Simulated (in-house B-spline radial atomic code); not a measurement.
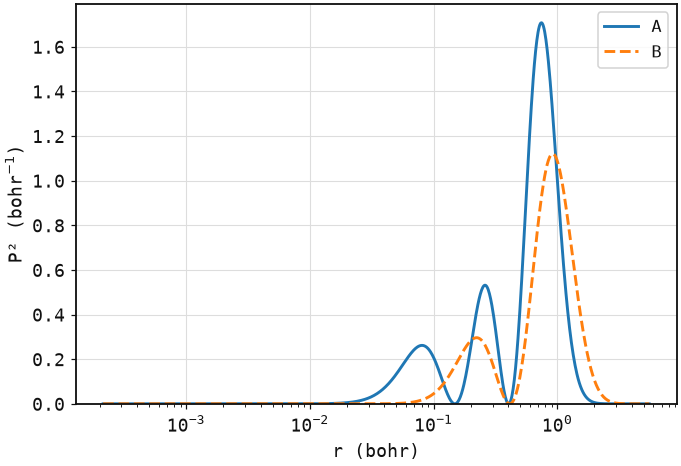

Pu⁷⁺ (Z = 94, 87 electrons); electrons: [Xe] 4f14 5d9 5f3 6s2 6p5 (5d3/2: 4, 5d5/2: 5, 5f5/2: 1.2857, 5f7/2: 1.7143, 6p1/2: 1.6667, 6p3/2: 3.3333). All numbers are computed, not measured: Dirac-Hartree-Fock, average of configuration, Fermi nucleus, basis-set limit (an in-house B-spline radial code).

The plot shows the radial probability densities P² (large components) of 5d3/2 and 5f5/2.

Q: Which curve belongs to which orbital?

Answer: A is 5d3/2; B is 5f5/2. 5d3/2: outer maximum at 0.744 bohr, ⟨r⟩ = 0.813 bohr, 2 nodes, eigenvalue −226.3 eV; 5f5/2: outer maximum at 0.919 bohr, ⟨r⟩ = 1.08 bohr, 1 node, eigenvalue −102.2 eV.

The run behind this needed 1.4 s on one thread (processor not recorded).
